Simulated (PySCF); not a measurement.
BF: excited-state calculation

System: BF (Boron monofluoride), SMILES [B]F.
Method: TDDFT PBE0/aug-cc-pVTZ, vertical, gas phase, core orbitals frozen in the response (PySCF 2.14.0).

The geometry comes from this level: PBE0-D3(BJ)/def2-SVP.

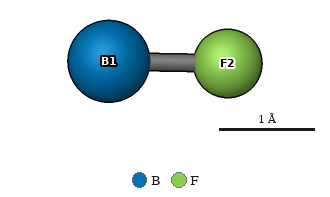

*The structure (ball-and-stick view, seen on its broad side; atoms are numbered from 1 in the order of the input).*

## Input
```
{"job": {"kind": "uv", "xc": "PBE0", "basis": "aug-cc-pVTZ"}, "charge": 0, "multiplicity": 1}
B      0.654343    -0.087947     0.015738
F     -0.604623     0.000237    -0.037968
```

The first line tells a small driver script what to run in PySCF; the rest is the geometry in Å.

Run on 1 CPU thread, shared host.

Run as:
```bash
OMP_NUM_THREADS=1 python <driver script> task.json out
```

## The program's output
```
coarse grid: 2176 points
cycle   1  E = -124.5487813966  dE =  1.188e-01  |g| = 3.836e-01  |ddm| = 2.450e+00
cycle   2  E = -124.5048605501  dE =  4.392e-02  |g| = 6.712e-01  |ddm| = 9.970e-01
cycle   3  E = -124.5715760617  dE = -6.672e-02  |g| = 1.243e-02  |ddm| = 5.998e-01
cycle   4  E = -124.5716080678  dE = -3.201e-05  |g| = 3.325e-03  |ddm| = 1.904e-02
cycle   5  E = -124.5716096468  dE = -1.579e-06  |g| = 2.799e-04  |ddm| = 2.928e-03
final grid: 22816 points
cycle   6  E = -124.5754459350  dE = -6.660e-05  |g| = 2.728e-03  |ddm| = 4.695e-02
cycle   7  E = -124.5754450402  dE =  8.948e-07  |g| = 3.881e-03  |ddm| = 7.572e-03
cycle   8  E = -124.5754473011  dE = -2.261e-06  |g| = 3.607e-04  |ddm| = 3.898e-03
cycle   9  E = -124.5754473178  dE = -1.668e-08  |g| = 3.266e-05  |ddm| = 5.010e-04
cycle  10  E = -124.5754473181  dE = -3.252e-10  |g| = 1.108e-05  |ddm| = 9.731e-05
```

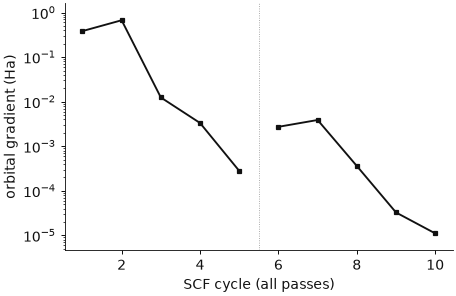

*Convergence of the self-consistent field: orbital gradient against the SCF cycle. The dotted line marks the change from a coarse to the final integration grid.*

The first 5 cycles use a coarse grid, the final grid takes over at cycle 6, and the field converges after 10 cycles in all.

```
converged SCF energy = -124.5754473181

Static polarisability (au): isotropic 20.301, principal 18.636 21.134 21.134

Singlet excitations
state   eV       nm        f      main configurations
  1   6.1623    201.2   0.23834   H->L 0.53, H->L+1 0.47
  2   6.1623    201.2   0.23834   H->L+1 0.53, H->L 0.47
  3   7.5774    163.6   0.09593   H->L+2 0.96
  4   8.0980    153.1   0.04445   H->L+3 0.96
  5   8.1975    151.2   0.00191   H->L+5 0.99
  6   8.1975    151.2   0.00191   H->L+4 0.99
  7  10.1106    122.6   0.04701   H->L+6 0.99
  8  10.1681    121.9   0.00000   H->L+7 0.99
  9  10.1681    121.9   0.00000   H->L+8 0.99
 10  10.6645    116.3   0.00770   H->L+10 0.95

Triplet excitations (Tamm-Dancoff, eV): 3.2453 3.2454 6.9922 7.6179
```

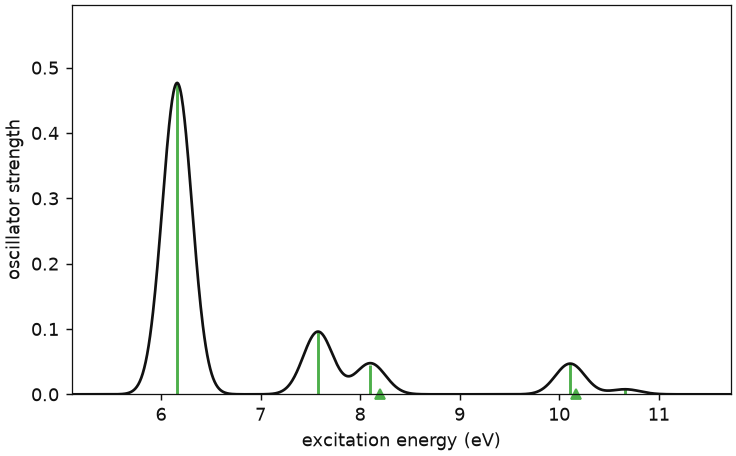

*Computed excitations as sticks (degenerate states added up, dark ones marked on the axis), with a Gaussian envelope of 0.35 eV full width at half maximum, scaled to the tallest.*

Of the 10 states the lowest lies at 6.16 eV (f = 0.238); the strongest line is at 6.16 eV, or 201 nm (f = 0.477, summed over 2 states that lie within 0.004 eV).

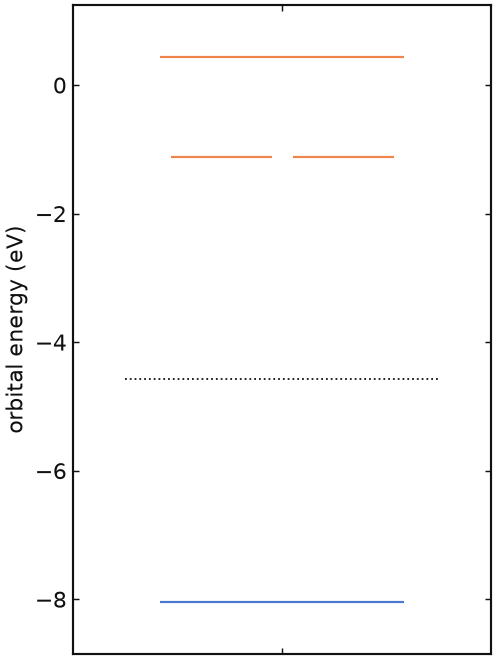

*Orbital energies near the frontier; the dotted line parts filled from empty levels, and levels within 0.02 eV of each other stand side by side.*

Highest filled −8.04 eV, lowest empty −1.11 eV, 6.93 eV apart.

## Results in brief

| quantity | value |
| --- | --- |
| outcome | converged |
| total energy | −124.575447 hartree |
| HOMO | −8.04 eV |
| LUMO | −1.11 eV |
| dipole moment | 1.00 D |
| mean polarisability | 20.30 a.u. |
| lowest singlet excitation | 6.16 eV |
| wall time | 1 s |
| peak memory | 0.28 GiB |

Hardware used: one thread of Intel Xeon Platinum 8375C. The machine was shared with other jobs.
